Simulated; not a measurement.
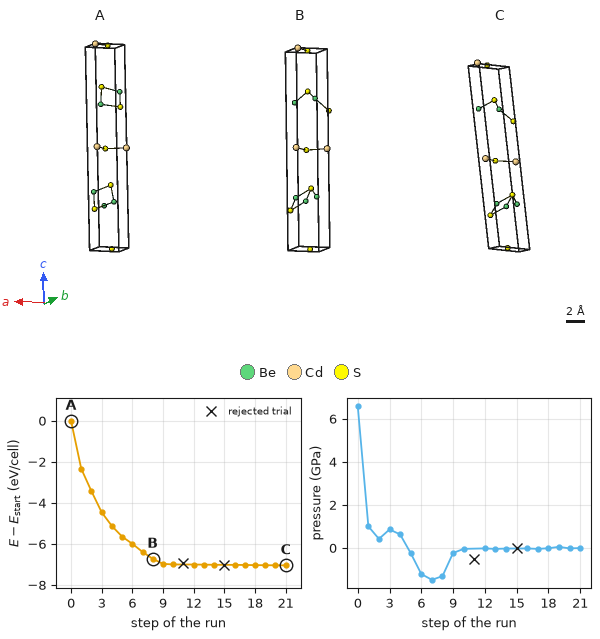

Frames of a relaxation of a crystal of Be₂CdS₃ (a generated structure, set up in P1) (coarse preliminary run), marked on the history of the run. A ball-and-stick model of the cell of the calculation, seen from a free direction.

Computed with DFT PBE, scalar-relativistic, plane waves, PAW. Settings: plane-wave cutoff 420 eV; k-point mesh 6 × 6 × 1; occupations gaussian; smearing width 0.2 eV; no spin polarisation; cell and atoms relaxed; force threshold 0.025 eV/Å; at most 60 steps.

> What happens along the run?

The run was cut off at its time limit before the relaxation converged, so the last structure is only a point on the way. The largest move relative to the cell is that of a Be atom, 1.54 Å roughly along [3 −1 1]. By element the largest moves are Be 1.54 Å, S 1.03 Å, Cd 0.69 Å. Cell: a 3.510 → 3.600 Å (+2.6 %), b 3.408 → 3.599 Å (+5.6 %), c 22.930 → 20.814 Å (−9.2 %), α 89.2° → 96.0°, β 88.7° → 81.1°, γ 88.2° → 90.0°. Volume −3.3 %. Near-neighbour distances that change, for instance: Be–S 3.953 → 2.150 Å, Be–S 2.437 → 4.191 Å, Be–S 3.848 → 2.151 Å, Be–S 2.507 → 4.189 Å. New bonds form: Be–S (3.73 → 2.15 Å), Be–S (3.85 → 2.15 Å), Be–S (3.95 → 2.15 Å). Bonds break: Be–S (2.44 → 4.19 Å). Among the angles between lasting bonds that change: S–Be–S 86.8° → 113.7°, Be–S–Be 86.8° → 113.7°, Be–S–Be 89.1° → 113.8°. The space group stays P1 (No. 1). The energy falls by 7.040 eV per cell of the calculation in 19 accepted moves (21 points after the start). The largest force component goes from 5.9 to 0.0098 eV/Å. The pressure goes from 6.58 to 0.00 GPa. The line search rejected the trial steps at points 11, 15 of the run. Cost: 7.3 min on 1 thread of Intel(R) Xeon(R) Platinum 8488C (Sapphire Rapids), with other jobs on the host, peak memory 0.64 GiB. From step 0 to 8: Be atoms move most (1.01 Å), volume +8.8 %, energy −6.722 eV per cell of the calculation. From step 8 to 21: an S atom moves most (0.73 Å), volume −11.1 %, energy −0.318 eV per cell of the calculation.
